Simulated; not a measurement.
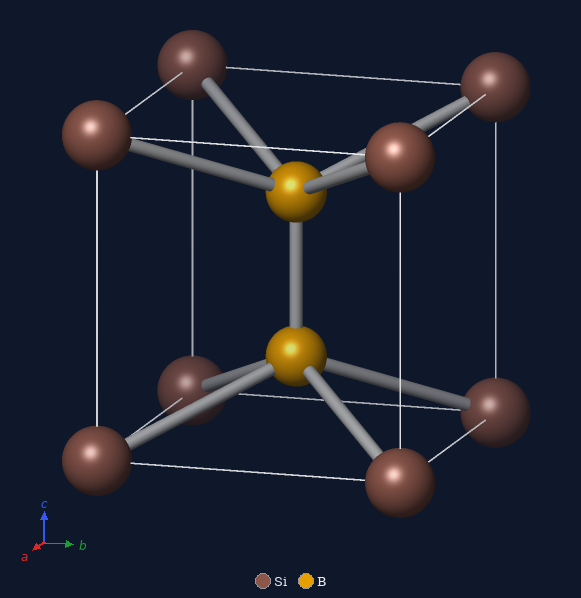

The structure above is drawn in ball-and-stick style and viewed slightly off an axis. Thin lines show the conventional unit cell, with boundary atoms drawn in all their periodic places. Cell: a = 3.06 Å, b = 3.06 Å, c = 3.22 Å, α = 90.00°, β = 90.00°, γ = 90.00°.

Its origin is a random cell made by a generator, so it need not be a real form of the compound. Earlier steps of the study may have refined or changed the cell and positions. It went into a calculation with the program.

> Explain the picture.

The solid is SiB₂. The atoms follow space group P4/mmm (No. 123); the Bravais lattice is primitive tetragonal. Atoms per cell: 3 (1 Si, 2 B). Around each Si lie eight B at about 2.3 Å. B bonds to four Si and two B (about 2.3 Å to Si, 1.6 Å to B). The bonds build a three-dimensional framework.

Method used: DFT PBE, scalar-relativistic, plane waves, PAW. It ran with plane waves up to 420 eV, the zone sampled with 16×16×14 points, Gaussian smearing of 0.1 eV, no spin polarisation.

> What is the band gap, if any?

A metal: bands cross the Fermi level.

> Estimate the Bader charges.

Si +0.90 e; B -0.45 e.

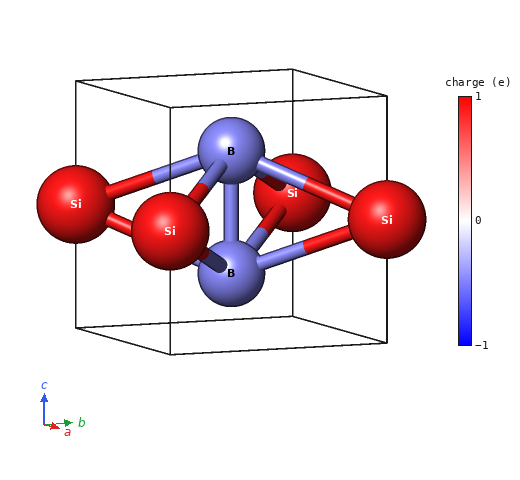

The atoms coloured by those charges. The run's cell of 3 atoms is drawn, so axes and origin can differ from the first picture.

> Is this the optimised geometry for these settings?

Yes. All forces vanish to within 0.01 eV/Å. The pressure is 0.0 GPa, close to zero.

The PBE single point behind this (3 atoms in its input) took 34 s of wall time on one thread of Arm Neoverse V2, with a peak memory of 0.4 GiB. The command was `dft run input.yaml --threads 1 --pin off --max-ram 2560MiB --backend cpu --events-out ev --progress --plain --runs-dir out`. The host was shared, so the time is rough. The program was a development build.
